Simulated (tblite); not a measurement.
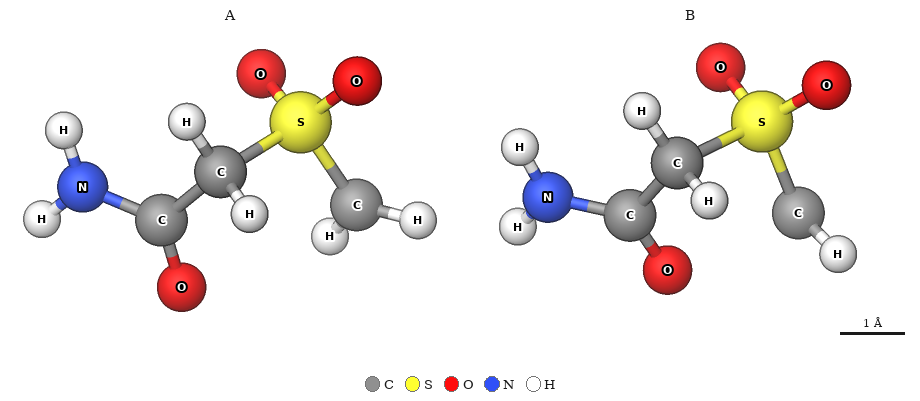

Two geometries of C3H6NO3S (multiplicity 2), drawn at one scale. One is the start of a relaxation, the other its converged end. A ball-and-stick model, seen from a free direction.

Method: tblite, GFN2-xTB geometry optimisation, gas phase. 

Which geometry has the lower energy?

Structure B is the relaxed one. The largest move after the best rigid fit is that of an H atom, 0.83 Å. By element the largest moves are H 0.83 Å, O 0.49 Å, C 0.32 Å, N 0.18 Å, S 0.03 Å. Some distances before and after: C–S 1.773 → 1.864 Å, O–S 1.457 → 1.439 Å, C–N 1.360 → 1.343 Å, C–C 1.499 → 1.485 Å. Bond angles that change, for instance: S–C–C 110.1° → 99.2°, C–C–H 110.8° → 115.8°, C–S–O 107.1° → 110.9°. Groups turn about C–S by about 35°. Over 80 geometry steps the energy falls by 0.239 eV.

Time and hardware: the GFN2-xTB geometry optimisation behind this (14 atoms in its input) took 0.41 s (wall time) on one thread of Arm Neoverse V2, with a peak memory of 0.18 GiB. The host was shared with other jobs, which can slow a run.
